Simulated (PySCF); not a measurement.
Atomic calculation, with input and output: At⁺

- system: At⁺, configuration 1s2 2s2 2p6 3s2 3p6 3d10 4s2 4p6 4d10 4f14 5s2 5p6 5d10 6s1 6p5, multiplicity 3.
- method: unrestricted PBE0, x2c-TZVPPall plus 1 even-tempered diffuse shell per l, spin-free X2C-1e, Gaussian nucleus (PySCF)

### Input file
```python
from pyscf import gto, scf, dft, mp, cc
import basis_set_exchange as bse
mol = gto.M(atom="At 0 0 0", charge=1, spin=2, symmetry="D2h",
            basis=gto.basis.parse(bse.get_basis("x2c-TZVPPall", elements=["At"], fmt="nwchem", augment_diffuse=1)),
            nucmod="G")
mf = dft.UKS(mol, xc="PBE0").sfx2c1e()
mf.irrep_nelec = {'Ag': (12, 11), 'B1g': (3, 3), 'B2g': (3, 3), 'B3g': (3, 3), 'Au': (1, 1), 'B1u': (7, 7), 'B2u': (7, 7), 'B3u': (7, 6)}
mf.kernel()
```

The script is an equivalent of what the driver set up; the driver started from orbitals of its own, so the log can be shorter than this script's would be, and it computed the properties (radii, ⟨L²⟩, response) afterwards. It held the occupations shell by shell, which the script's counts by irreducible representation don't always enforce.

Hardware: 1 CPU thread, shared host.

### The program's output (extracts)
```
damping factor = 0
level_shift factor = 0
DIIS = <class 'pyscf.scf.diis.CDIIS'>
diis_start_cycle = 1
diis_space = 10
diis_damp = 0
SCF conv_tol = 1e-09
SCF conv_tol_grad = None
number electrons alpha = 43  beta = 41
XC functionals = PBE0
    C. Adamo and V. Barone.,  J. Chem. Phys. 110, 6158 (1999)
    M. Ernzerhof and G. E. Scuseria.,  J. Chem. Phys. 110, 5029 (1999)
cycle= 1 E= -22872.4616444373  delta_E= -0.0209  |g|= 0.0824  |ddm|= 0.421
cycle= 2 E= -22872.4620671094  delta_E= -0.000423  |g|= 0.0304  |ddm|= 0.0664
cycle= 3 E= -22872.4621163818  delta_E= -4.93e-05  |g|= 0.00479  |ddm|= 0.0158
cycle= 4 E= -22872.4621201593  delta_E= -3.78e-06  |g|= 0.000939  |ddm|= 0.00553
cycle= 5 E= -22872.4621205051  delta_E= -3.46e-07  |g|= 7.37e-05  |ddm|= 0.00179
cycle= 6 E= -22872.4621205088  delta_E= -3.66e-09  |g|= 7.09e-06  |ddm|= 0.000164
cycle= 7 E= -22872.4621205088  delta_E= -2.91e-11  |g|= 5.67e-07  |ddm|= 1.63e-05
converged SCF energy = -22872.4621205088  <S^2> = 2.00555  2S+1 = 3.0036977
```

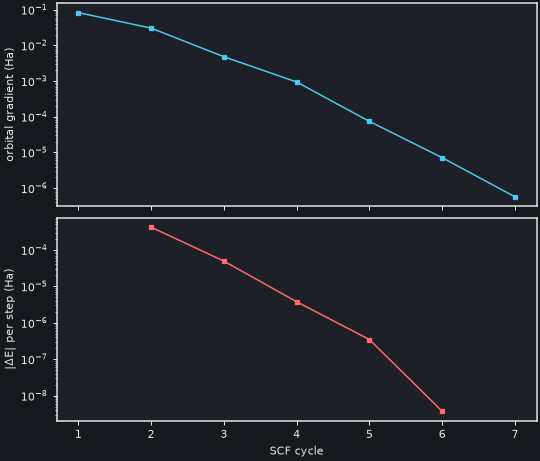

Fig. 1: Convergence: orbital gradient and change of the energy from step to step (the smallest changes aren't drawn) against the SCF cycle. The residual falls at every step. It goes from 0.082 to 5.7×10⁻⁷ in 7 steps.

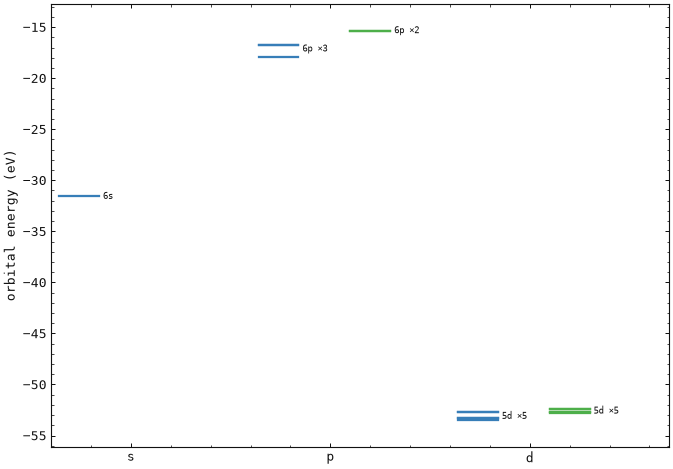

Fig. 2: Orbital energies of the mean field, from the top down to −53.4 eV, by angular momentum, α spin at the left of each column and β at the right; ×n counts the orbitals under one label. Empty levels that the record names by l alone aren't drawn. The highest filled orbital is 6p β at −15.4 eV, the lowest empty one s β at −26.7 eV.

### Key numbers

| quantity | value |
| --- | --- |
| outcome | converged |
| total energy | −22872.4621 hartree |
| ⟨S²⟩ | 2.006 |
| ⟨L²⟩ | 2.02 |
| SCF iterations | 7 |
| CPU time | 6.5 s (integrals apart) |

### Notes

The driver held the occupations shell by shell, and empty s levels lie below the filled 6p. This is not the ground configuration of the species.
